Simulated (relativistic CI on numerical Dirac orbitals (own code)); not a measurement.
## Relativistic CI calculation for V²⁺

V²⁺. Computed at this level: Dirac-Coulomb-Breit CI, KLI orbitals optimised for each configuration, model QED (radiative potential, 1s self-energy scaled to tabulated hydrogen-like ionisation energies), valence Slater integrals scaled by 0.7, multiplet model of core-to-valence dipole absorption in a parametric crystal field (relativistic CI on numerical Dirac orbitals, in-house).

The input:
```
atom V  Z=23  charge=2  electrons=21
nucleus A=51  rms_radius_fm=3.6002
hamiltonian dirac-coulomb  breit=on  qed=on  c_scale=1
orbitals kli  potential=per-configuration
slater_scale 0.7
correlation none
mixing on
configurations
  [Ar] 3d3
  [Ne] 3s2 3p5 3d4
end
absorption M2,3 T=80 lorentz=0.8 gauss=0.3
crystal_field Oh 10Dq=6400
```

The program writes its results to a structured record and prints no log; tables and figures of this report are taken from that record.

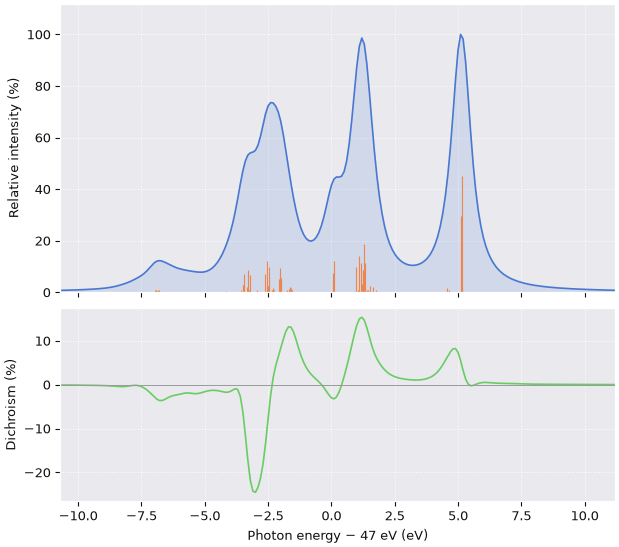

Figure 1. M₂,₃ X-ray absorption of V²⁺, [Ar] 3d³, in a field of Oh symmetry with 10Dq = 6,400 cm⁻¹. Sticks are the strongest transitions, on a scale of their own. Multiplet model: relativistic Dirac–Coulomb–Breit theory, one configuration a step, Slater integrals scaled by 0.7, 80 K, Voigt broadening (Lorentzian 0.8 eV, Gaussian 0.3 eV full widths), computed with a radial Dirac CI code. Dichroism is for the ground state at zero temperature, magnetised by an exchange field of 10 meV on Sz. The main maxima lie at 40.2 eV (12), 44.6 eV (74), 48.2 eV (99) and 52.1 eV (100), heights in % of the largest; the centroid is at 47.5 eV. The ground state has S = 1.50. The circular dichroism (Δm = −1 less Δm = +1) is largest at 44.0 eV, −25 % of the isotropic maximum. The magnetised ground state has ⟨Lz⟩ = 0.09 and ⟨Sz⟩ = −1.50.

Results in brief:

| quantity | value |
| --- | --- |
| outcome | converged |
| hardware | 1 CPU thread, shared host |
| CPU time | 1.2 s |

Notes:

Limits: free-ion energies, so absolute edge positions are off by a few eV from solids; core and valence shell share one n, so the strongest features autoionise and are far broader and can lie several eV off in experiment.
